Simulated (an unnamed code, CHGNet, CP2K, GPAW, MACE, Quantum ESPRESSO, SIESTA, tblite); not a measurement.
## GPAW runs on wurtzite SiC, size series (72 atoms)

Wanted: GPAW inputs and outputs for wurtzite SiC, size series (72 atoms), checked against a plane-wave reference.

Calculated with GPAW 26.7.0; the method is named at each step.

### Step 1. Set-up

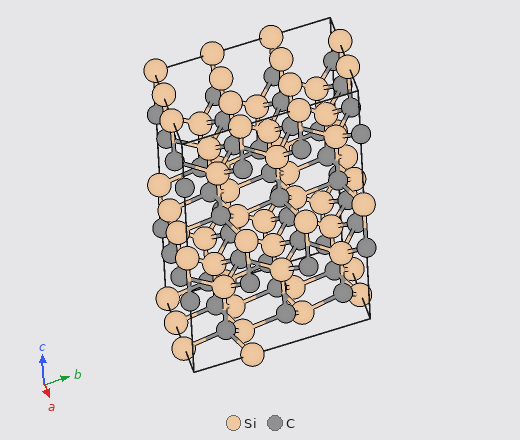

The starting structure, seen slightly off an axis (silicon light orange, carbon grey). Bonds to atoms that aren't drawn are left out. Some periodic images of atoms are drawn too.

The cell holds 72 atoms: 36 Si and 36 C. Its edges and angles: a = 9.228 Å, b = 9.228 Å, c = 10.096 Å, α = 90.0°, β = 90.0°, γ = 120.0°. It derives from SiC (wurtzite), repeated 3×3×2. Wurtzite SiC (a = 3.076 Å, c = 5.048 Å), 3 x 3 x 2 conventional cells; ideal positions. Then every atom was moved at random, 0.03 Å r.m.s. a Cartesian component.

The yardstick, on the same geometry:

```
method                                           : Kohn-Sham DFT, PBE, SSSP efficiency 1.3.0 pseudopotentials, plane waves (Quantum ESPRESSO 7.5); sssp-pbe-1.3.0-efficiency, cutoffs 45/360 Ry, Γ point
r.m.s. force component                           : 0.9835 eV/Å
longest force                                    : 4.47 eV/Å
pressure                                         : 5.384 GPa
gap (highest filled to lowest empty level) : 1.994 eV
time                                             : 89 s on 2 MPI ranks of Arm Neoverse V1, shared host
CPU time                                         : 3 min
```

### Step 2. PBE, LCAO dzp, h 0.2 Å

Method: Kohn-Sham DFT, PBE, PAW, atomic orbitals (dzp).

The input, run.py:

```python
import numpy as np
from ase.io import read
from gpaw import GPAW, FermiDirac

atoms = read("structure.xyz")
atoms.calc = GPAW(
    mode="lcao",
    basis="dzp",
    h=0.2,
    xc="PBE",
    kpts={"size": (1, 1, 1), "gamma": True},
    occupations=FermiDirac(0.05),
    maxiter=200,
    symmetry={"point_group": False},
    txt="gpaw.txt",
)
energy = atoms.get_potential_energy(force_consistent=True)
forces = atoms.get_forces()
print(f"energy {energy:.6f} eV")
print("forces (eV/A)")
for i, (a, f) in enumerate(zip(atoms, forces)):
    print(f"{i:4d} {a.symbol:2s} {f[0]:10.5f} {f[1]:10.5f} {f[2]:10.5f}")
print(f"Fermi level {atoms.calc.get_fermi_level():.4f} eV")
for k in range(len(atoms.calc.get_ibz_k_points())):
    for s in range(atoms.calc.get_number_of_spins()):
        e = atoms.calc.get_eigenvalues(kpt=k, spin=s)
        n = np.searchsorted(e, atoms.calc.get_fermi_level())
        print(f"k {k} spin {s} levels about the Fermi level:", np.round(e[max(n - 6, 0):n], 4).tolist(), "|", np.round(e[n:n + 6], 4).tolist())
```

The input, structure.xyz:

```xyz
72
Lattice="9.22800 0.00000 0.00000 -4.61400 7.99168 0.00000 0.00000 0.00000 10.09600" Properties=species:S:1:pos:R:3 pbc="T T T"
Si 0.03165 0.07145 0.03200
C -0.03091 1.80085 0.60182
Si -0.00498 1.75673 2.52168
C -4.60099 7.99168 3.14612
Si 4.60809 7.96627 5.05638
C -0.02815 1.74794 5.66527
Si -0.00544 1.82338 7.60188
C 0.00729 0.02621 8.17241
Si 7.66353 2.65268 10.08479
C -1.55492 4.49724 0.63958
Si -1.49494 4.44066 2.51400
C 7.64088 2.71302 3.13683
Si -1.49664 2.64852 5.04225
C -1.52548 4.41428 5.67304
Si -1.58403 4.40014 7.55857
C -1.52437 2.65643 8.20936
Si 6.15586 5.31183 10.02755
C -3.07980 7.10293 0.65775
Si -3.05073 7.06009 2.54207
C -3.05207 5.35906 3.10694
Si 6.13556 5.35131 5.07465
C -3.02978 7.11283 5.70323
Si -3.09830 7.09405 7.56413
C 6.15378 5.32198 8.29195
Si 3.02789 0.03788 0.02060
C 3.10564 1.73619 0.65382
Si 3.12728 1.75657 2.49371
C -1.53660 7.97562 3.09604
Si 3.08741 0.01327 5.01408
C 3.12031 1.73827 5.66688
Si 3.12368 1.79205 7.60138
C 3.05950 0.03269 8.17715
Si 1.55081 2.62503 10.07359
C 1.52622 4.50219 0.62898
Si 1.53226 4.43147 2.51229
C 1.51371 2.65763 3.19165
Si 1.49549 2.66922 5.08233
C 1.54472 4.49188 5.70515
Si 1.56590 4.49980 7.56150
C 1.49973 2.66938 8.19119
Si 0.00581 5.34979 0.02474
C 0.00009 7.10796 0.59879
Si -0.03553 7.07120 2.54056
C -0.03068 5.29968 3.13844
Si -0.02418 5.36689 5.07274
C 0.02335 7.05298 5.66436
Si -0.00747 7.10173 7.51789
C -0.03793 5.28154 8.22975
Si 1.51413 7.95364 10.06814
C 6.18973 1.76496 0.64251
Si 6.14723 1.77591 2.53894
C 1.50518 7.97426 3.14288
Si 1.54426 7.96107 5.11029
C 6.18567 1.80029 5.69737
Si 6.17552 1.75985 7.57049
C 6.10123 0.00727 8.25186
[... 12 atom lines left out ...]
Si 3.06139 5.28698 5.08172
C 3.13286 7.11939 5.68142
Si 3.08367 7.12370 7.59906
C 3.08432 5.30032 8.24843
```

Run with:

```console
> OMP_NUM_THREADS=1 python run.py > output.txt
```

What it wrote:

```text
energy -511.025566 eV
forces (eV/A)
   0 Si   -0.67178   -2.10432   -0.39352
   1 C     0.85782    0.33151    0.58421
   2 Si   -0.35646    0.65585    0.39698
   3 C    -0.15490   -0.32649   -0.08558
   4 Si    0.99221    0.53035   -0.48597
   5 C     0.87467    0.36457    0.58106
   6 Si   -0.01069   -1.18496   -0.87430
   7 C    -0.29866   -0.02372    0.90120
   8 Si    0.38806    1.37091    0.58067
   9 C     0.54016   -1.36513   -0.65776
  10 Si   -1.84642    0.27513   -0.17939
  11 C     1.13226   -1.41218    0.25292
  12 Si   -0.93665    0.40177   -0.37496
  13 C    -0.68050    0.54552    0.06086
  14 Si    0.92222    0.80720    0.76519
  15 C    -0.88534   -0.16357   -0.21102
  16 Si    0.10867    0.98224    3.61003
  17 C    -0.14958    0.30437   -0.93871
  18 Si   -0.93042    1.32061   -0.63102
  19 C    -0.44891   -1.80800    1.36125
  20 Si    0.88616   -0.30950   -1.22578
  21 C    -0.71016   -0.14281   -0.80778
  22 Si    0.82067    0.47978    0.95426
  23 C    -0.53362    0.02007   -4.63752
[...]
64 Si    0.70245   -0.03908    1.32298
  65 C     0.06375    0.69901   -3.51407
  66 Si   -0.33534    0.48392    3.39679
  67 C    -1.14942   -1.18439   -0.90678
  68 Si    0.45817    1.78161   -0.80192
  69 C    -1.50251   -1.12393    0.68417
  70 Si   -0.21124   -0.23767    0.13678
  71 C     0.18435    1.12165   -1.70075
Fermi level 9.6879 eV
k 0 spin 0 levels about the Fermi level: [7.9068, 7.9129, 8.015, 8.4535, 8.6067, 8.6717] | [10.7148, 10.737, 11.7797, 11.7936, 11.83, 11.8454]
```

gpaw.txt:

```text
Input parameters:
  mode=LCAO(),
  basis={'default': 'dzp'},
  h=0.2,
  kpts=MonkhorstPack(size=(1, 1, 1), gamma=True),
  maxiter=200,
  occupations=Occupations(name='fermi-dirac', width=0.05, fixmagmom=False),
  symmetry=Symmetry(point_group=False),
  xc=XC(name='PBE')
Unit cell  # Å
| periodic |         x |        y |         z |   lengths |     angles |
|----------|-----------|----------|-----------|-----------|------------|
|      yes |  9.228000 | 0.000000 |  0.000000 |  9.228000 |  90.000000 |
|      yes | -4.614000 | 7.991680 |  0.000000 |  9.227998 |  90.000000 |
|      yes |  0.000000 | 0.000000 | 10.096000 | 10.096000 | 120.000008 |
Number of symmetries: 1
Symmetry operations  # r_c * U_cc + t_c -> r_c
|   | kind |            matrix            |
|---|------|------------------------------|
| 0 |  E   |  1, 0, 0,  0, 1, 0,  0, 0, 1 |
BZ-sampling:
  Number of BZ points: 1
  Number of IBZ points: 1
  Monkhorst-Pack size: [1, 1, 1]
  Monkhorst-Pack shift: [0, 0, 0]
[... lines left out ...]
eigensolver:
density mixing:
  MSR1-Mixer
occupation numbers:
  Fermi-Dirac:
    width: 0.0500  # eV
FastPoissonSolver using
    Stencil: 8*3+1=25 point O(h^6) finite-difference Laplacian
xc functional:
  name: PBE with 2 nearest neighbor stencil
interpolation: tri-quintic # 5. degree polynomial
convergence criteria:
- Maximum [total energy] change in last 3 cyles: 0.0005 eV / valence electron
- Maximum integral of absolute [dens]ity change: 0.0001 electrons / valence electron
- Maximum integral of absolute [eigenst]ate change: 4e-08 eV^2 / valence electron
maximum number of iterations: 200
SCF iterations
|iter     |      energy | eigst |  dens |
|---------|-------------|-------|-------|
|iter:   1| -556.517498 |      c|       |
|iter:   2| -545.873813 |      c| -0.60 |
|iter:   3| -510.572112 |      c| -0.65 |
|iter:   4| -510.928651 |      c| -1.34 |
|iter:   5| -511.131586 |      c| -1.69 |
|iter:   6| -511.025813 |      c| -2.25 |
|iter:   7| -511.025714c|      c| -3.00 |
|iter:   8| -511.025632c|      c| -3.41 |
|iter:   9| -511.025568c|      c| -3.72 |
|iter:  10| -511.025566c|      c| -4.44c|
Converged in 10 steps
Energy contributions relative to reference atoms: (reference = -320903.005165)
Energy contributions:
  Kinetic:         585.265854
  Coulomb:        -468.245744
  Zero:              4.665976
  External:          0.000000
  Xc:             -632.711652
  Entropy:          -0.000000
  Spinorbit:         0.000000
  ----------------------------
  Free energy:    -511.025566
  Extrapolated:   -511.025566
dipole moment: (-19.011831, -6.930449, 34.220996)  # |e|*Ang
Fermi level: 9.688
Eigenvalues  # (at kpt = [0.000, 0.000, 0.000])
| band index |      eig [eV] | occ [0-2] |
|------------|---------------|-----------|
|          0 |        -7.177 |     2.000 |
|        ... |               |           |
|        136 |         7.745 |     2.000 |
|        137 |         7.808 |     2.000 |
[...]
|        151 |        11.894 |     0.000 |
|        ... |               |           |
|        176 |        14.498 |     0.000 |
Gap: 2.043 eV
Transition (v -> c):
  (s=0, k=0, n=143, [0.00, 0.00, 0.00]) -> (s=0, k=0, n=144, [0.00, 0.00, 0.00])
No difference between direct/indirect transitions
```

Banners, paths, timers and routine set-up lines are dropped from the logs unmarked, and long logs keep their key lines alone; longer cuts are marked.

Compared with the plane-wave run:

| Item | Value |
| --- | --- |
| r.m.s. force component | 1.027 eV/Å |
| r.m.s. difference of force components | 51.02 meV/Å |
| longest difference of force vectors | 199.1 meV/Å |
| force difference over r.m.s. force | 5.188 % |
| slope of forces against the reference's | 1.043 |
| correlation of force components | 0.9996 |
| gap (highest filled to lowest empty level) | 2.043 eV |
| gap difference | 0.0487 eV |

Length of the force difference by element (eV/Å):

```csv
element,atoms,mean,most
C,36,0.087,0.20
Si,36,0.076,0.14
```

Levels nearest the highest filled one (eV from it): -0.76, -0.76, -0.66, -0.22, -0.07, 0.00, 2.04, 2.07, 3.11, 3.12, 3.16, 3.17.

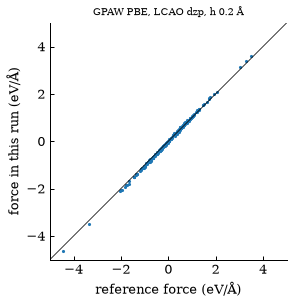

Force components against those of the reference; the line marks equality.

Local excerpt of 9 atoms (numbers count through the whole input) about C24, which bears the longest force; x, y, z are measured from there.

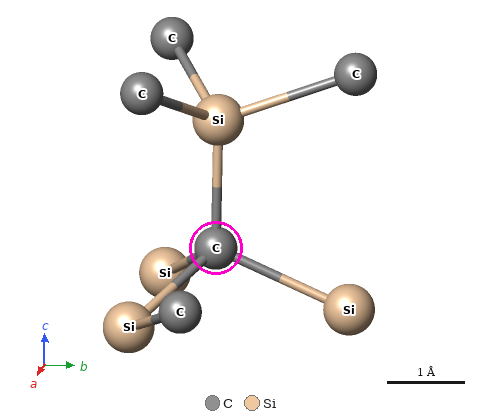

The atoms of the table, within 3.0 Å (arrows a, b, c point along x, y, z); some may hide others; the central atom is ringed.

```csv
atom,x,y,z,distance (Å),bonds,Fx,Fy,Fz (eV/Å)
C24,0.00,0.00,0.00,0.00,4,-0.53,0.02,-4.64
Si17,0.00,-0.01,1.74,1.74,4,0.11,0.98,3.61
Si15,1.49,-0.92,-0.73,1.90,4,0.92,0.81,0.77
Si23,-0.02,1.77,-0.73,1.92,4,0.82,0.48,0.95
Si63,-1.55,-0.87,-0.80,1.95,4,0.53,-0.28,3.12
C58,-1.51,-0.85,2.39,2.95,4,-1.18,-1.52,0.45
C10,1.52,-0.82,2.44,2.99,4,0.54,-1.37,-0.66
C48,3.04,-0.04,-0.06,3.04,4,0.56,0.99,-1.15
C18,-0.01,1.78,2.46,3.04,4,-0.15,0.30,-0.94
```

Atoms are counted from 1 here, from 0 in the log.

Forces lie 5.2 % from the reference's.

### Step 3. PBE, LCAO sz(dzp), h 0.2 Å

Method: Kohn-Sham DFT, PBE, PAW, atomic orbitals (sz(dzp)).

run.py, as its differences from that of step 2:

```diff
@@ -7,3 +7,3 @@
     mode="lcao",
-    basis="dzp",
+    basis="sz(dzp)",
     h=0.2,
```

structure.xyz is that of step 2.

What it wrote:

```text
energy -452.928658 eV
forces (eV/A)
   0 Si   -1.15061   -2.67725   -0.83386
   1 C     0.91938    0.46497    0.89018
   2 Si   -0.48571    0.93318    0.07629
   3 C    -0.16386   -0.57137    0.00198
   4 Si    1.27073    0.63356   -0.65902
   5 C     0.88816    0.24159    0.91530
   6 Si   -0.01035   -1.43937   -1.42624
   7 C    -0.23011    0.13906    1.27758
   8 Si    0.67178    1.66654    0.51337
   9 C     0.58428   -1.55959   -0.61719
  10 Si   -2.32171    0.21936   -0.22428
  11 C     1.38949   -1.58382    0.44159
  12 Si   -1.27017    0.49774   -0.65436
  13 C    -0.74220    0.60014    0.18379
  14 Si    0.98178    0.87796    0.81119
  15 C    -1.00475   -0.16535   -0.04725
  16 Si    0.02028    1.38267    4.14831
  17 C    -0.18754    0.09373   -0.81375
  18 Si   -1.09381    1.73715   -0.94281
  19 C    -0.46039   -2.25327    1.68396
  20 Si    0.92442   -0.63731   -1.73158
  21 C    -0.84691   -0.07219   -0.79792
  22 Si    0.99332    0.56477    0.96298
  23 C    -0.62380   -0.01636   -5.11706
[...]
64 Si    0.95249   -0.04010    1.20002
  65 C     0.09615    0.82812   -4.01165
  66 Si   -0.42727    0.61291    4.13740
  67 C    -1.37054   -1.28936   -0.95568
  68 Si    0.66737    2.20946   -1.18693
  69 C    -1.68880   -1.46159    0.92953
  70 Si   -0.31301   -0.33773    0.08135
  71 C     0.27307    1.31295   -1.77781
Fermi level 10.7265 eV
k 0 spin 0 levels about the Fermi level: [8.4049, 8.4287, 8.5501, 9.2052, 9.4202, 9.5261] | [13.8072, 13.9081, 13.9552, 13.9913, 14.0701, 14.1561]
```

gpaw.txt:

```text
Input parameters:
  mode=LCAO(),
  basis={'default': 'sz(dzp)'},
  h=0.2,
  kpts=MonkhorstPack(size=(1, 1, 1), gamma=True),
  maxiter=200,
  occupations=Occupations(name='fermi-dirac', width=0.05, fixmagmom=False),
  symmetry=Symmetry(point_group=False),
  xc=XC(name='PBE')
Unit cell  # Å
| periodic |         x |        y |         z |   lengths |     angles |
[... lines left out ...]
  Fermi-Dirac:
[... lines left out ...]
convergence criteria:
- Maximum [total energy] change in last 3 cyles: 0.0005 eV / valence electron
[... lines left out ...]
Converged in 9 steps
[... lines left out ...]
  Free energy:    -452.928658
  Extrapolated:   -452.928658
dipole moment: (-23.775492, -4.149419, 32.604494)  # |e|*Ang
Fermi level: 10.727
Eigenvalues  # (at kpt = [0.000, 0.000, 0.000])
| band index |      eig [eV] | occ [0-2] |
|------------|---------------|-----------|
|          0 |        -7.231 |     2.000 |
|        ... |               |           |
|        136 |         8.143 |     2.000 |
|        137 |         8.274 |     2.000 |
[...]
|        151 |        14.222 |     0.000 |
|        ... |               |           |
|        176 |        16.595 |     0.000 |
Gap: 4.281 eV
Transition (v -> c):
  (s=0, k=0, n=143, [0.00, 0.00, 0.00]) -> (s=0, k=0, n=144, [0.00, 0.00, 0.00])
No difference between direct/indirect transitions
```

Against the reference:

| Item | Value |
| --- | --- |
| r.m.s. force component | 1.225 eV/Å |
| r.m.s. difference of force components | 286.4 meV/Å |
| longest difference of force vectors | 977.5 meV/Å |
| force difference over r.m.s. force | 29.12 % |
| slope of forces against the reference's | 1.233 |
| correlation of force components | 0.9902 |
| gap (highest filled to lowest empty level) | 4.281 eV |
| gap difference | 2.287 eV |

This is a coarse setting, run to see what it loses.

Against the first run (5.2 %), the force difference from the reference is 29 %, with 288 basis functions against 936: the smaller basis costs accuracy.

### Step 4. PBE, LCAO szp(dzp), h 0.2 Å

Method: Kohn-Sham DFT, PBE, PAW, atomic orbitals (szp(dzp)).

run.py, as its differences from that of step 3:

```diff
@@ -7,3 +7,3 @@
     mode="lcao",
-    basis="sz(dzp)",
+    basis="szp(dzp)",
     h=0.2,
```

structure.xyz is that of step 3.

What it wrote:

```text
energy -498.246334 eV
forces (eV/A)
   0 Si   -0.69435   -2.17575   -0.41386
   1 C     0.84694    0.36287    0.57217
   2 Si   -0.34546    0.65462    0.43717
   3 C    -0.14211   -0.34980   -0.10749
   4 Si    1.01085    0.50056   -0.50374
   5 C     0.83922    0.32871    0.60478
   6 Si    0.02186   -1.21205   -0.89271
   7 C    -0.29067    0.01031    0.89470
   8 Si    0.36383    1.44976    0.63369
   9 C     0.52229   -1.36560   -0.68142
  10 Si   -1.89686    0.27181   -0.16640
  11 C     1.13579   -1.39062    0.23950
[...]
67 C    -1.14536   -1.17541   -0.90400
  68 Si    0.41827    1.82830   -0.84745
  69 C    -1.48746   -1.17439    0.69809
  70 Si   -0.21625   -0.22620    0.14455
  71 C     0.21275    1.10634   -1.74482
Fermi level 9.7129 eV
k 0 spin 0 levels about the Fermi level: [7.7279, 7.7356, 7.8411, 8.2476, 8.4356, 8.5062] | [11.0121, 11.0449, 11.8025, 11.8168, 11.8612, 11.8768]
```

gpaw.txt:

```text
Input parameters:
  mode=LCAO(),
  basis={'default': 'szp(dzp)'},
  h=0.2,
  kpts=MonkhorstPack(size=(1, 1, 1), gamma=True),
  maxiter=200,
  occupations=Occupations(name='fermi-dirac', width=0.05, fixmagmom=False),
  symmetry=Symmetry(point_group=False),
  xc=XC(name='PBE')
[... lines left out ...]
  Fermi-Dirac:
[... lines left out ...]
convergence criteria:
- Maximum [total energy] change in last 3 cyles: 0.0005 eV / valence electron
[... lines left out ...]
Converged in 9 steps
[... lines left out ...]
  Free energy:    -498.246334
[... lines left out ...]
Fermi level: 9.713
[... lines left out ...]
|          0 |        -7.299 |     2.000 |
|        ... |               |           |
|        136 |         7.556 |     2.000 |
|        137 |         7.625 |     2.000 |
[...]
|        151 |        11.937 |     0.000 |
|        ... |               |           |
|        176 |        14.532 |     0.000 |
Gap: 2.506 eV
Transition (v -> c):
  (s=0, k=0, n=143, [0.00, 0.00, 0.00]) -> (s=0, k=0, n=144, [0.00, 0.00, 0.00])
No difference between direct/indirect transitions
```

Numbers from this run, and their distance from the reference:

```yaml
r_m_s_force_component: 1.051 eV/Å
r_m_s_difference_of_force_components: 76.72 meV/Å
longest_difference_of_force_vectors: 255.7 meV/Å
force_difference_over_r_m_s_force: 7.801 %
slope_of_forces_against_the_reference_s: 1.068
correlation_of_force_components: 0.9993
spacing_of_highest_filled_and_lowest_empty_level: 2.506 eV
gap_difference: 0.5115 eV
```

This is a coarse setting, run to see what it loses.

Against the first run (5.2 %), the force difference from the reference is 7.8 %, with 648 basis functions against 936: the smaller basis costs accuracy.

(Part 1 of 2 ends here.)

[Also dropped from logs without a mark: logging warnings of Python, and SIESTA's first energy breakdown and zero terms.]

[Logs are printed without paths, hosts, clocks, repeated set-up lines and the standing remarks that a program may print on its own settings, such as how far it seeks lower states.]

[Hosts, paths, dates, database ids (printed as entryN), source tags and the programs' standing remarks are cut or masked in the printed files.]
